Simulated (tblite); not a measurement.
Molecular dynamics of C$_{5}$H$_{12}$Si$_{2}$ (part 1 of 2)

C$_{5}$H$_{12}$Si$_{2}$, SMILES C#C[C@@H]([SiH3])[C@H](C)[SiH3], computed with GFN2-xTB Langevin dynamics, gas phase (tblite 0.8.0).

It belongs to a series of runs on one base structure; here: constitutional isomer.

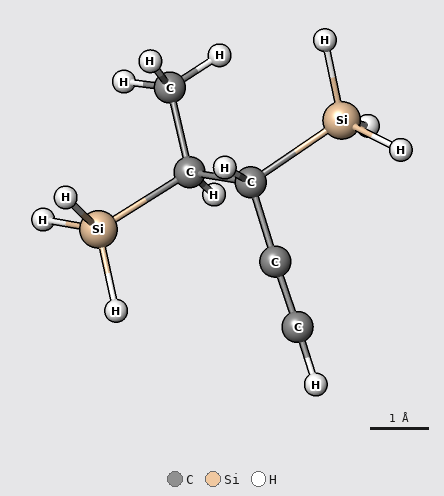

**Figure 1.** The starting structure (ball-and-stick view, seen at a tilt).

## Summary

| quantity | value |
| --- | --- |
| outcome | finished |
| mean temperature over the second half | 649 K |
| trajectory | 41 frames kept, 1000 fs |
| hardware | 1 CPU thread, shared host |
| wall time | 16 s |
| peak memory | 0.18 GiB |

## Input file
```
{"job": {"kind": "md", "xc": "GFN2-xTB", "basis": "xTB", "temperature": 600, "steps": 2000, "every": 50}, "charge": 0, "multiplicity": 1}
C      0.436021     2.795972    -0.968333
C      0.518308     1.623322    -0.737150
C      0.632290     0.225272    -0.392456
Si     2.276571     0.011775     0.580539
C     -0.630858    -0.237970     0.355702
C     -0.471429    -1.656829     0.893769
Si    -2.169719    -0.128512    -0.775639
H      0.352175     3.816129    -1.197147
H      0.716407    -0.344940    -1.326506
H      2.093671     0.505305     1.946152
H      2.669337    -1.399635     0.596869
H      3.311797     0.787262    -0.101848
H     -0.770242     0.433704     1.210911
H     -0.233127    -2.347463     0.086465
H      0.325082    -1.712521     1.635787
H     -1.393545    -1.993099     1.365253
H     -2.351726     1.229842    -1.277942
H     -1.976271    -1.054732    -1.896549
H     -3.344545    -0.543633    -0.005337
```

The first line tells a small driver script what to run in tblite; the rest is the geometry in Å.

Launched with:
```bash
OMP_NUM_THREADS=1 python <driver script> task.json out
```

## The program's output
```
t/fs     T/K      E/eV
    0.0   487.5   -549.76046
   25.0   398.9   -548.98157
   50.0   453.2   -548.59384
   75.0   515.2   -548.65388
  100.0   644.9   -548.76252
  125.0   672.7   -547.99621
  150.0   655.4   -548.36784
  175.0   683.8   -548.56915
  200.0   544.8   -548.46199
  225.0   562.4   -548.63541
  250.0   526.9   -548.57754
  275.0   588.9   -548.51436
  300.0   669.2   -548.49141
  325.0   460.9   -548.57376
  350.0   483.8   -548.42501
  375.0   555.7   -548.45095
  400.0   734.3   -548.76336
  425.0   566.6   -548.63053
  450.0   750.5   -548.77856
  475.0   766.5   -548.81441
  500.0   653.2   -548.58857
  525.0   539.7   -548.50065
  550.0   533.1   -548.53491
  575.0   547.1   -548.46404
  600.0   597.7   -548.58807
  625.0   667.9   -548.51245
  650.0   703.5   -548.27091
  675.0   585.6   -547.93663
  700.0   715.2   -548.10627
  725.0   672.4   -548.15466
  750.0   660.0   -548.31373
  775.0   638.1   -548.28351
  800.0   641.8   -548.60086
  825.0   612.6   -548.68298
  850.0   621.8   -548.40237
  875.0   764.8   -548.31007
  900.0   664.3   -548.45567
  925.0   567.5   -548.26861
  950.0   795.9   -548.59281
  975.0   704.3   -548.60898
 1000.0   744.3   -548.93469
```

## Trajectory as extended XYZ (Å, eV, eV/Å), 25 of the 41 frames kept, from step=0 to step=40
```
19
Properties=species:S:1:pos:R:3:forces:R:3 step=0 time_fs=0.0 energy=-549.76046 temperature=487.5
C     0.4360    2.7960   -0.9683    0.0005  -0.0056  -0.0009
C     0.5183    1.6233   -0.7372   -0.0022   0.0035  -0.0044
C     0.6323    0.2253   -0.3925    0.0020  -0.0027   0.0026
Si    2.2766    0.0118    0.5805   -0.0061   0.0005   0.0035
C    -0.6309   -0.2380    0.3557    0.0020  -0.0015   0.0001
C    -0.4714   -1.6568    0.8938    0.0023  -0.0020  -0.0036
Si   -2.1697   -0.1285   -0.7756    0.0029  -0.0004  -0.0020
H     0.3522    3.8161   -1.1971    0.0024   0.0029  -0.0023
H     0.7164   -0.3449   -1.3265    0.0030  -0.0022   0.0020
H     2.0937    0.5053    1.9462   -0.0039   0.0020   0.0027
H     2.6693   -1.3996    0.5969    0.0016  -0.0022  -0.0007
H     3.3118    0.7873   -0.1018    0.0005   0.0029  -0.0023
H    -0.7702    0.4337    1.2109   -0.0007  -0.0028   0.0014
H    -0.2331   -2.3475    0.0865    0.0019  -0.0043  -0.0011
H     0.3251   -1.7125    1.6358   -0.0012   0.0015  -0.0008
H    -1.3935   -1.9931    1.3653    0.0019   0.0045  -0.0039
H    -2.3517    1.2298   -1.2779   -0.0018  -0.0004   0.0030
H    -1.9763   -1.0547   -1.8965   -0.0011   0.0052   0.0024
H    -3.3445   -0.5436   -0.0053   -0.0041   0.0012   0.0043
19
Properties=species:S:1:pos:R:3:forces:R:3 step=2 time_fs=50.0 energy=-548.59384 temperature=453.2
C     0.6337    2.7373   -0.7507   -0.0658   0.4524  -0.1488
C     0.4719    1.5866   -0.5150    0.2379  -3.0628  -1.0416
C     0.5465    0.1152   -0.3807    0.3778   0.1397   0.6813
Si    2.2573   -0.0007    0.6478   -0.2553   0.6164  -0.6933
C    -0.7483   -0.2439    0.3526   -0.9904  -1.1910   0.0142
C    -0.5762   -1.6253    1.0181    0.2433   0.4445  -0.3529
Si   -2.3752   -0.1606   -0.7488    0.9543   1.9150   0.6816
H     0.4992    3.7252   -0.9636    0.0039   1.3617  -0.0665
H     0.6655   -0.6085   -1.2964   -0.3044   1.9492   1.0409
H     1.9482    0.6369    2.0037    0.3877  -0.6111  -0.8318
H     2.9800   -1.3295    0.5505   -0.5622   0.6372   0.3138
H     3.0335    0.9508   -0.2698   -0.1628  -0.6048   0.7974
H    -0.9687    0.3934    1.2031    0.2121   0.7950  -0.1376
H     0.0645   -2.1190    0.2816   -0.3330  -0.8654   0.6939
H    -0.0624   -1.4718    1.9755    0.1582  -0.3493  -0.3353
H    -1.5174   -2.1412    1.2471    0.3698   0.0510  -0.3985
H    -2.3902    1.3725   -1.0825   -0.1061  -1.3840  -0.0402
H    -2.5589   -1.1089   -1.8125    0.2131  -0.2039  -0.4524
H    -3.4478   -0.3936    0.1910   -0.3782  -0.0898   0.2756
19
Properties=species:S:1:pos:R:3:forces:R:3 step=3 time_fs=75.0 energy=-548.65388 temperature=515.2
C     0.6117    2.7118   -0.5821    0.6681   2.3181  -0.6189
C     0.6514    1.5121   -0.6174   -0.9238   2.2388  -0.3308
C     0.4192    0.1968   -0.2642    1.4790  -2.8581  -0.9264
Si    2.1303   -0.0230    0.5643    0.1647  -0.0564   1.7418
C    -0.8098   -0.1890    0.4789   -1.3234  -1.5696   0.2654
C    -0.6897   -1.6444    1.0334   -0.0517   0.3778  -1.5211
Si   -2.3200   -0.1585   -0.6998    0.2637  -0.4969  -0.4301
H     0.8329    3.7858   -0.7484   -0.4461  -1.7585   0.2916
H     0.4778   -0.4990   -1.1869   -0.2123   0.9389   0.8800
H     2.0614    0.4860    1.9628   -0.1680   0.1906  -0.3456
H     2.4693   -1.3809    0.8574    0.1013  -0.9368  -0.1981
H     3.3218    0.5751    0.0146    0.0374   0.2475  -0.5075
H    -1.1109    0.2870    1.3856    0.5177   1.5169   0.4210
H    -0.4726   -2.2715    0.1266    0.1165   0.0284   1.2718
H     0.0856   -1.6824    1.8224   -0.5669  -0.3067  -0.5974
H    -1.6965   -1.8837    1.3871    0.4751  -0.4050   0.2991
H    -2.4892    0.9527   -1.5695    0.1066   1.0915  -0.3052
H    -2.0452   -1.1663   -1.7440   -0.1078  -0.2906   0.3018
H    -3.6014   -0.2751   -0.0364   -0.1301  -0.2698   0.3088
19
Properties=species:S:1:pos:R:3:forces:R:3 step=5 time_fs=125.0 energy=-547.99621 temperature=672.7
C     0.7081    2.5342   -0.7023    2.2294   5.3907  -0.7779
C     0.3550    1.4419   -0.5143    0.2955  -6.1918   0.5509
C     0.5272   -0.0941   -0.3631   -0.2551   3.5976   1.8408
Si    2.2534   -0.2942    0.4500    0.9944  -0.4517   1.9788
C    -0.7347   -0.4542    0.3794   -0.9683  -0.8876   2.5448
C    -0.8230   -1.8625    1.1144    0.0905   1.6435  -1.3651
Si   -2.2686   -0.1775   -0.6911   -0.5011   1.9372   1.1450
H     1.1559    3.5230   -0.8131   -1.1026  -0.9294   0.1063
H     0.6937   -0.4028   -1.3390   -0.4892  -1.1127  -1.8702
H     2.5953    0.6239    1.7523   -0.5144  -0.7896  -1.5011
H     2.3128   -1.7248    1.1100    0.0140   1.0871  -0.7395
H     3.3729   -0.1382   -0.5558   -0.7311  -0.0478   0.4891
H    -0.8019    0.2642    1.2903    0.1014  -0.6723  -1.3901
H    -0.9723   -2.5794    0.3366    1.1463  -0.9582  -0.4863
H     0.0909   -1.8780    1.7169   -0.7425  -0.8919  -0.0202
H    -1.7890   -1.9924    1.5951    0.3577   0.6662   0.9486
H    -2.1332    1.3074   -0.8625   -0.3085  -0.4277  -0.2587
H    -2.2153   -0.8002   -1.9586   -0.0391  -0.6635  -0.8157
H    -3.5155   -0.2997    0.1228    0.4225  -0.2983  -0.3794
19
Properties=species:S:1:pos:R:3:forces:R:3 step=7 time_fs=175.0 energy=-548.56915 temperature=683.8
C     0.5682    2.1930   -0.8386    0.3019  -0.0724   0.0862
C     0.6599    1.0108   -0.6928    0.0478  -0.3340   0.2877
C     0.5184   -0.4191   -0.3813    1.8526   2.8951  -1.7030
Si    2.2622   -0.7908    0.3495   -0.2761   0.3380  -0.5553
C    -0.7411   -0.5124    0.3633    0.0131  -0.8600   0.0250
C    -0.7318   -1.8625    0.9259   -0.1912  -3.5623  -1.1761
Si   -2.2889   -0.2394   -0.6886   -0.2155   0.8881   0.9560
H     0.7488    3.2060   -0.9239   -0.0987   0.7434  -0.2029
H     0.5351   -0.8116   -1.4092   -0.4505  -0.7771   0.3627
H     2.5587   -0.0349    1.5927   -0.1323  -0.4613  -0.3582
H     2.4100   -2.2280    0.1971    0.1523  -0.2939   0.4731
H     3.0025   -0.2616   -0.8145    0.3432   0.0336   0.3130
H    -0.7154    0.0392    1.2619    0.0027   1.7508   0.6686
H    -0.4655   -2.6399    0.0986   -0.6435   0.9751   1.2150
H    -0.0189   -2.0798    1.7228   -0.2475   0.3340   0.1098
H    -1.7596   -1.9808    1.1895   -0.4437  -1.2167   0.9465
H    -2.1665    1.1660   -0.9634   -0.1751   0.4606  -0.4593
H    -2.1849   -1.1792   -1.7330   -0.0303  -0.7052  -1.0166
H    -3.5659   -0.4093    0.0281    0.1908  -0.1358   0.0277
19
Properties=species:S:1:pos:R:3:forces:R:3 step=8 time_fs=200.0 energy=-548.46199 temperature=544.8
C     0.5398    2.2168   -0.8918   -0.8168   3.2119  -0.8286
C     0.5817    1.0382   -0.9793    0.4766  -4.7745   1.5118
C     0.5886   -0.4662   -0.5410   -1.4419   2.6752  -1.0221
Si    2.2259   -1.0682    0.2362   -0.8185  -0.2416   2.3486
C    -0.7154   -0.5717    0.4040    1.3650  -2.1870  -0.7849
C    -0.7687   -2.0566    0.9734    3.0341   0.4863  -2.4383
Si   -2.2670   -0.2079   -0.6111   -1.1258  -0.4720  -0.9658
H     0.2395    3.2154   -1.2091    0.6731  -0.9644   0.5320
H     0.3868   -0.9473   -1.5470    0.0859  -0.0228   1.1597
H     2.2425   -0.4305    1.6936    0.0992  -0.3411  -1.3333
H     2.1529   -2.5470    0.6617    0.1996   0.8615  -0.7011
H     3.3945   -0.7187   -0.5100    0.3854   0.0778  -0.3752
H    -0.6570    0.0620    1.2705    0.3856   0.5409   0.1315
H    -0.5624   -2.7366    0.0976   -0.9636   0.4563   0.6059
H     0.1353   -2.3095    1.5698   -0.8586   0.6901   0.2853
H    -1.6536   -2.2653    1.4637   -1.4746  -0.4389   0.8014
H    -2.3691    1.0334   -1.3953    0.1544   0.1301   0.4385
H    -2.3962   -1.1538   -1.8696    0.1116   0.3637   1.2832
H    -3.4083   -0.2713    0.3905    0.5294  -0.0514  -0.6486
19
Properties=species:S:1:pos:R:3:forces:R:3 step=10 time_fs=250.0 energy=-548.57754 temperature=526.9
C     0.7218    1.9974   -1.2562   -0.1286   2.7883  -0.4327
C     0.5713    0.9379   -0.7280   -0.3670   0.0665  -0.3862
C     0.3294   -0.4214   -0.4125    4.2989  -0.9220  -1.5465
Si    2.1009   -1.1863    0.1285   -0.4295   0.2240   0.5302
C    -0.7150   -0.6891    0.4989   -3.1224   1.2978   3.1165
C    -0.6968   -2.0523    1.0107   -1.1329  -2.6196   2.3588
Si   -2.3227   -0.2739   -0.3883   -1.8881   0.9943   0.9355
H     0.7149    3.0796   -1.5076    0.2693  -1.8819   0.3521
H     0.0961   -0.9862   -1.3148    0.1171   0.0956  -0.6228
H     2.1563   -0.9361    1.6027    0.1317  -0.0991  -0.4590
H     2.1481   -2.6539   -0.1301    0.0320   0.4899  -0.0264
H     3.2188   -0.4687   -0.4945   -0.2047  -0.1333  -0.0666
H    -0.7000   -0.0781    1.4704    0.3516  -0.1207  -1.2553
H    -0.8180   -2.8954    0.3881   -0.5728  -0.5170  -1.8459
H     0.2372   -2.3146    1.4368    1.2661   0.2131   0.9115
H    -1.4402   -2.3052    1.8330    0.4588   0.8864  -0.7191
H    -2.3761    1.1211   -0.8594    0.2964  -0.2361  -0.2405
H    -2.6587   -1.2046   -1.4745    0.0863   0.0404   0.2343
H    -3.3573   -0.0875    0.7588    0.5380  -0.5666  -0.8380
19
Properties=species:S:1:pos:R:3:forces:R:3 step=12 time_fs=300.0 energy=-548.49141 temperature=669.2
C     1.0063    1.8457   -1.4188   -1.0579   0.0725   0.7567
C     0.6440    0.8150   -0.8684    0.3948   2.4645  -0.7852
C     0.4552   -0.4941   -0.3202    0.3745   0.4059   1.6227
Si    2.2199   -1.1283    0.2061   -1.2530  -0.9703  -0.5954
C    -0.7526   -0.6968    0.6921    2.5244  -1.2800   0.0660
C    -0.6414   -2.1025    1.2999    2.6625  -2.1423  -0.8660
Si   -2.4003   -0.5782   -0.0754   -0.7453   1.4383  -0.5673
H     1.0239    2.9051   -1.7521    0.1867  -1.9109   0.4035
H     0.3529   -1.1029   -1.1740   -0.7932  -1.0989  -1.0802
H     2.8792   -0.9024    1.4183    0.3005   0.4446   1.5734
H     1.9380   -2.5757    0.1240    0.3955   0.0370  -0.0593
H     3.2055   -0.6968   -0.7281    0.3756   0.2230  -0.8232
H    -0.6915    0.0320    1.4870    0.3489   0.2192   0.3009
H    -0.5573   -2.9683    0.5102   -0.0162   1.8043   0.7650
H     0.2859   -2.2657    1.9333   -0.4420   0.6280  -0.8106
H    -1.3452   -2.5386    1.9473   -1.7590   0.5574   0.6905
H    -2.4705    0.8719   -0.3354   -0.3389  -0.2237  -0.3923
H    -2.4874   -1.5739   -1.0807   -0.1992  -0.4603  -0.9135
H    -3.2719   -0.9059    0.9919   -0.9588  -0.2084   0.7142
19
Properties=species:S:1:pos:R:3:forces:R:3 step=13 time_fs=325.0 energy=-548.57376 temperature=460.9
C     0.9966    1.7283   -1.3011    0.6307   2.3043  -1.1190
C     0.7298    0.6868   -0.8431   -0.8031  -2.4443   1.6709
C     0.5081   -0.6601   -0.3750    0.5440   0.8776   0.9576
Si    2.2952   -1.1301    0.1963   -0.4793   0.5590   0.8320
C    -0.5693   -0.7707    0.6977   -1.1352  -2.1461  -0.2172
C    -0.5400   -2.1902    1.3900    0.1232  -1.4188   0.4743
Si   -2.4742   -0.6672    0.0543    0.4046  -0.4712   0.4481
H     1.2625    2.5549   -1.8408    0.1701   1.1425  -0.3954
H     0.3079   -1.0493   -1.3326   -0.8485  -1.6756  -0.8222
H     2.3480   -0.1590    1.3563    0.3973  -0.4973  -0.4714
H     2.5641   -2.4849    0.7212   -0.0907   0.2498  -0.3158
H     3.0435   -0.7156   -0.9883    0.3288  -0.1965   0.1420
H    -0.4282   -0.0409    1.4995    0.1427   0.0190  -0.2550
H    -0.6276   -3.1422    0.7657    0.1469   1.6561  -0.0520
H     0.2642   -2.4997    2.1205   -0.0304   1.1481  -0.9816
H    -1.4026   -2.2611    2.0370   -0.5426   0.1713   0.1628
H    -2.9405    0.5754   -0.4927    0.1477   0.7127  -0.2028
H    -2.8392   -1.6077   -1.0853    0.4115   0.2033   0.8337
H    -3.3237   -0.7959    1.3126    0.4822  -0.1938  -0.6889
19
Properties=species:S:1:pos:R:3:forces:R:3 step=15 time_fs=375.0 energy=-548.45095 temperature=555.7
C     1.0566    1.7308   -1.0972   -1.6887  -2.9850   0.0752
C     0.5501    0.6335   -0.8066    2.5802   1.1390  -0.6845
C     0.5976   -0.8139   -0.3774   -1.6149   0.9168  -0.1964
Si    2.3937   -1.2781    0.2030   -0.5480  -0.2037   0.6032
C    -0.5165   -0.9014    0.7695   -0.1316  -0.0039  -1.1275
C    -0.4859   -2.2449    1.4481   -1.6193  -0.2801   1.2334
Si   -2.3690   -0.6363    0.0543    0.4703   1.1168   1.9700
H     1.1880    2.6030   -1.6914   -0.1374  -0.0910   0.6137
H     0.3443   -1.4546   -1.3197    0.1333   0.9354   1.5193
H     2.7164   -0.3796    1.3647    0.0018  -0.3654  -0.6177
H     2.5144   -2.7189    0.7303   -0.0735   0.9245  -0.4953
H     3.0753   -1.0879   -1.0740    0.3691  -0.0381   0.1574
H    -0.2200   -0.1046    1.4672   -0.4428  -0.1059  -0.0957
H    -0.5746   -2.9533    0.6898   -0.5310  -1.4667  -1.3281
H     0.3794   -2.5293    1.9418    2.3051   0.1973   0.8556
H    -1.2334   -2.5222    2.2610    0.0710   1.0194  -1.1989
H    -2.3389    0.5401   -0.7813    0.1132   0.0998  -0.5569
H    -3.2815   -1.6616   -0.4180    0.3444  -0.3689  -0.2334
H    -3.1193   -0.0808    1.2699    0.3987  -0.4403  -0.4932
19
Properties=species:S:1:pos:R:3:forces:R:3 step=17 time_fs=425.0 energy=-548.63053 temperature=566.6
C     0.8734    1.7718   -0.8756    0.1243  -1.9842   0.2747
C     0.9448    0.5900   -0.6357   -0.7344   1.2063  -0.5217
C     0.6407   -0.7541   -0.2742    1.0572  -1.5709   0.5200
Si    2.3981   -1.5487    0.1729    0.5382   0.6087  -0.0437
C    -0.4009   -0.8202    0.8125   -0.9818   0.1487   0.4539
C    -0.5885   -2.1626    1.4931    0.9014  -2.2333   0.3690
Si   -2.2032   -0.4986   -0.0010    2.0846   0.9118  -0.3369
H     0.9022    2.6675   -1.3587    0.2114   1.3883  -0.2849
H     0.1645   -1.2996   -1.0916    0.5675   0.0769  -0.5486
H     2.8815   -1.2588    1.5472   -0.4879  -0.0830  -0.2002
H     2.9928   -2.8488   -0.1702   -0.7509  -0.3254   0.1268
H     3.3103   -0.7748   -0.6701    0.0304   0.3469  -0.1533
H    -0.1127   -0.0983    1.6078   -0.4412  -0.2213  -0.3677
H    -0.6762   -3.1008    0.8454   -0.0533   1.5083   0.0725
H     0.2467   -2.5416    2.2070   -1.2199   1.2096  -0.7186
H    -1.5559   -2.0581    1.9831    0.4249  -0.5381   0.6518
H    -2.0128    0.8816   -0.5862   -0.4534  -0.7703   0.1950
H    -2.3277   -1.5608   -1.0276   -0.1808   0.2883   0.2564
H    -3.0888   -0.5970    1.1192   -0.6362   0.0325   0.2555
19
Properties=species:S:1:pos:R:3:forces:R:3 step=18 time_fs=450.0 energy=-548.77856 temperature=750.5
C     0.9126    1.8552   -0.7382    0.4807   3.5646  -0.3610
C     0.7605    0.6881   -0.6085    0.4278  -1.9668   0.1871
C     0.7083   -0.7031   -0.1923   -1.0744   0.7569   0.3179
Si    2.4017   -1.5079    0.2272   -0.8871  -0.0930  -0.7593
C    -0.4692   -0.7260    0.8152    0.5365  -0.7265   1.9571
C    -0.4482   -2.0915    1.6239    0.1943   0.8492  -0.2924
Si   -2.0907   -0.3835   -0.0489   -2.4666   0.1865   0.2630
H     1.0354    2.9552   -0.8602   -0.3085  -1.9799   0.0863
H     0.2879   -1.3440   -0.9442    0.2809  -0.1838  -1.1975
H     2.8226   -1.2158    1.5653    0.4072   0.2525   0.4255
H     1.8961   -2.8993    0.1894    0.6161  -0.0503  -0.0864
H     3.2359   -1.0984   -0.9237    0.0140  -0.2092   0.4406
H    -0.3564    0.1616    1.4806    0.2109  -0.7198   0.2087
H    -0.5325   -2.8755    0.8893   -0.0662  -0.3498  -0.3369
H     0.5689   -2.2402    2.0853   -1.3423   0.3100   0.0956
H    -1.3200   -2.2485    2.3070    1.0405   0.5480  -0.2792
H    -2.2126    0.9755   -0.5143    0.3122   0.4961  -0.1220
H    -2.4212   -1.1931   -1.1908    0.2711  -0.5491  -0.4614
H    -3.4851   -0.4725    0.6812    1.3528  -0.1353  -0.0855
```

Hardware: one thread of Arm Neoverse V1. The machine was shared with other jobs.
